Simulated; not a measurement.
# Scatterers in a linear Cu chain, part 5 of 5

Wanted: T(E), conductance and thermopower of the chain with each of a few defects.

DFT PBEsol, plane waves, PAW; relaxation of a chain's period (the session's first sound run).

So far, transmission at the energy nearest the Fermi level, one spin: step 5 (transmission between the leads, 14 atoms, defect O placed at the side, top site) 0.0318; step 7 (transmission between the leads, 14 atoms, defect H set into the chain) 0.696; step 9 (transmission between the leads, 13 atoms, defect one atom moved sideways, not …) 1.000.

### Step 11. A repeat with changed settings

This step: DFT PBEsol, plane waves, PAW; transmission of a junction in a chain; changed: scf.mixing.preconditioner = "none", scf.convergence.dr2_threshold = 0.0001, scf.algorithm = "density_mixing".

System of this step: linear Cu chain, O placed at the side, top site. The cell holds 14 atoms: 13 Cu and 1 O. Cell: a = 7.500 Å, b = 7.500 Å, c = 29.319 Å, α = 90.0°, β = 90.0°, γ = 90.0°. Regions: held atoms, 7 atoms (7 Cu); free atoms, 7 atoms (6 Cu and 1 O). Vacuum lies along a and b. The structure's axis is c.

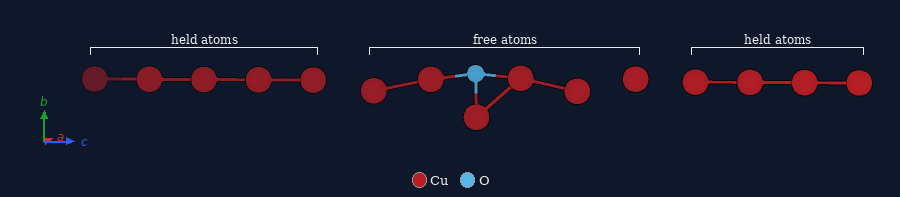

The cell of this step (copper red, oxygen blue). Some periodic images of atoms are drawn too.

The atoms of the transmission run (O placed at the side, top site) are kept and the input is varied, to see whether the result depends on it. The ELF is not written this time.

The input, input.yaml:

```yaml
crystal:
  lattice:
    - [7.5, 0.0, 0.0]
    - [0.0, 7.5, 0.0]
    - [0.0, 0.0, 29.3187990277]
  atoms:
    - { symbol: Cu, position: [0.5, 0.5, 1.0e-10] }
    - { symbol: Cu, position: [0.5, 0.5, 0.0769230771] }
    - { symbol: Cu, position: [0.5, 0.5, 0.1538461541] }
    - { symbol: Cu, position: [0.5, 0.5, 0.2307692311] }
    - { symbol: Cu, position: [0.5, 0.4433565547, 0.3161086512] }
    - { symbol: Cu, position: [0.5, 0.5074443394, 0.3964683764] }
    - { symbol: Cu, position: [0.5, 0.3021493101, 0.4608006701] }
    - { symbol: Cu, position: [0.5, 0.5154502554, 0.5230417878] }
    - { symbol: Cu, position: [0.5, 0.4462401044, 0.6028870221] }
    - { symbol: Cu, position: [0.5, 0.5143356444, 0.6850068725] }
    - { symbol: Cu, position: [0.5, 0.5, 0.7692307691] }
    - { symbol: Cu, position: [0.5, 0.5, 0.8461538461] }
    - { symbol: Cu, position: [0.5, 0.5, 0.9230769231] }
    - { symbol: O, position: [0.5, 0.5399936504, 0.4596491529] }
kpoints:
  mp_grid: { grid: [1, 1, 5] }
scf:
  occupations: { method: fermi_dirac, width: 0.05 }
  mixing: { preconditioner: none }
  convergence: { dr2_threshold: 0.0001 }
  algorithm: density_mixing
hamiltonian:
  xc: pbesol
output:
  transmission:
    e_range: [-2, 2]
    de: 0.035
    kmesh: [1, 1]
    reduced_basis: true
    leads: [[12, 0]]
  dos: { projected: true, e_range: [-4, 3] }
  write_potential: true
  write_density: true
  volumetric_format: npy
```

On the command line:

```bash
> dft run input.yaml --threads 4 --pin off --max-ram 8192MiB --backend cpu --events-out ev --progress --plain --runs-dir out
```

Numbers of over 12 decimals in the logs are rounded to 6 here.

What it wrote:

```text
[...]
Crystal: 14 atoms, lattice volume = 1649.182 Å³
Basis set: ecut = 420 eV, 32305 PW (Γ)
Bands: 152, of which v1, the nominal top of the filled ones, is band 127 counted from 1 (126 counted from 0)
Symmetry: 2 space group operations
[...]
k-points: 3 of 5 (time reversal used)
[...]
SCF iter   1: F=—  HF=-86183.810078 eV  |F-HF|=—  |Δ(HF+E_count)|=         —  Δρ=7.60e-3  dr2=1.88e0  ethr=1.77e-3  ⟨swp⟩=7.7  Hψ=2006  notcnv=0  defer=11
[...]
SCF iter  17: F=-86183.727019 eV  HF=-86183.727030 eV  |F-HF|=1.10e-5  |Δ(HF+E_count)|=   1.26e-5  Δρ=3.02e-5  dr2=2.13e-5  ethr=3.95e-8  ⟨swp⟩=9.3  Hψ=1517  notcnv=0
SCF 1 converged in 17 iterations: F = -86183.727019 eV  dr2 = 2.13e-5
[...]
transmission: 37 of 222 steps passed
transmission: 74 of 222 steps passed
[...]
transmission: 222 of 222 steps passed
[...]
SCF converged after 17 iterations
Free energy (F): -86183.727019 eV
[...]
Internal energy: -86183.561352 eV  (E = F + TS)
E sigma→0 (E₀):  -86183.644186 eV
Entropy (-TS):   -0.165667 eV (-11.833 meV/atom)
Fermi energy:    -3.189307 eV
[...]
--- Band table (eV) ---
  k-point 0: bands = [... 123 lower, -3.3213, -3.3055, -3.2954, -3.2587, -2.9389, -2.1570, -1.9905, -1.2044, ... 21 higher]
  k-point 1: bands = [... 123 lower, -3.3404, -3.3059, -3.2837, -3.2661, -2.9082, -2.2793, -1.8571, -1.2420, ... 21 higher]
  k-point 2: bands = [... 123 lower, -3.3513, -3.3052, -3.2746, -3.2738, -2.8511, -2.4048, -1.7021, -1.3238, ... 21 higher]
--- Transmission ---
  basis      : 497 plane waves across, 37 finite elements along
  points     : 1, standing for a mesh of 1 x 1
[...]
filled         : 35.4 meV over the level at which it is neutral
    channels       : 1.000000e0 a spin
[...]
junction   : crystal 0 to crystal 0, 0.43 to 27.49 Å
    transmission   : 3.205461e-2 a spin
[...]
conductance    : 8.2312e12 S/m² at 300 K (6.3029e12 on every other energy)
[...]
resistance     : 1.1520e-1 Ω µm² beyond half of each lead's own
```

It took 89 s on 4 threads of Arm Neoverse V1, shared host; peak memory 3.2 GiB; 5.5 min of CPU time.

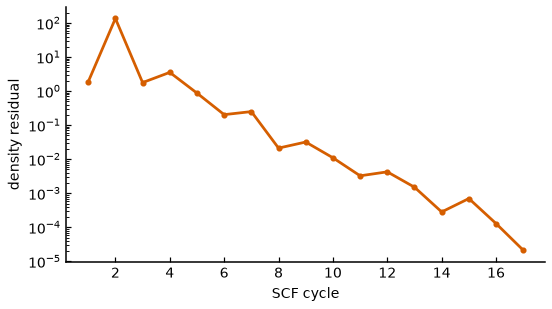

Residual by cycle in this run.

The run finished with changed settings (scf.mixing.preconditioner = "none", scf.convergence.dr2_threshold = 0.0001 and scf.algorithm = "density_mixing"); it serves as a test.

### Step 12. Results

```yaml
conductance_of_the_perfect_wire: 1.11 G₀
conductance_o_placed_at_the_side_top_site: 0.0596 G₀ (one error term of 105 %, so a rough value at best)
conductance_h_set_into_the_chain: 0.705 G₀
thermopower_h_set_into_the_chain: 14.6 μV/K
conductance_one_atom_moved_sideways_not_relaxed: 1.00 G₀
thermopower_one_atom_moved_sideways_not_relaxed: 1.26 μV/K
```

The lowest conductance comes with O placed at the side, top site (0.0596 G₀) and the highest with one atom moved sideways, not relaxed (1.00 G₀). With O placed at the side, top site, 5 % of the conductance of that run's own lead (1.15 G₀) is left, so it blocks most of the current. With H set into the chain, 66 % of the conductance of that run's own lead (1.07 G₀) is left. With one atom moved sideways, not relaxed, 90 % of the conductance of that run's own lead (1.12 G₀) is left, so it scatters little at the Fermi level. Transport is coherent and elastic here: the atoms are frozen, so scattering by vibrations plays no part. With O placed at the side, top site several atoms of the wire itself moved far in the relaxation, so the changed stretch between the held leads may scatter as well as the defect. Adsorbates are named by the site where they were placed; the distances after each relaxation show where they ended. The free region is short: held atoms still bear up to 0.9 eV/Å after a relaxation, and in that cell it isn't centred on the defect. One term of the program's error estimate for a conductance, of a junction or of the perfect wire, reaches 105 % in this session. The adsorbed O moved by 1.6 Å in the relaxation, so the site named is where it was put. A cell with an odd number of electrons ran without spin; a level of the scatterer near the Fermi level could split if spin were allowed. Conductances of a perfect chain off the multiples of half a G0 come from band edges within the thermal window; the square box also splits pairs of bands that an isolated chain keeps degenerate, which moves such edges. The lead's cell of one atom keeps the chain straight and evenly spaced; a zigzag or dimerised form may lie lower.

[Logs are printed without paths, hosts, clocks, repeated set-up lines and the standing remarks that a program may print on its own settings, such as how far it seeks lower states.]

[Hosts, paths, dates, database ids (printed as entryN), source tags and the programs' standing remarks are cut or masked in the printed files.]
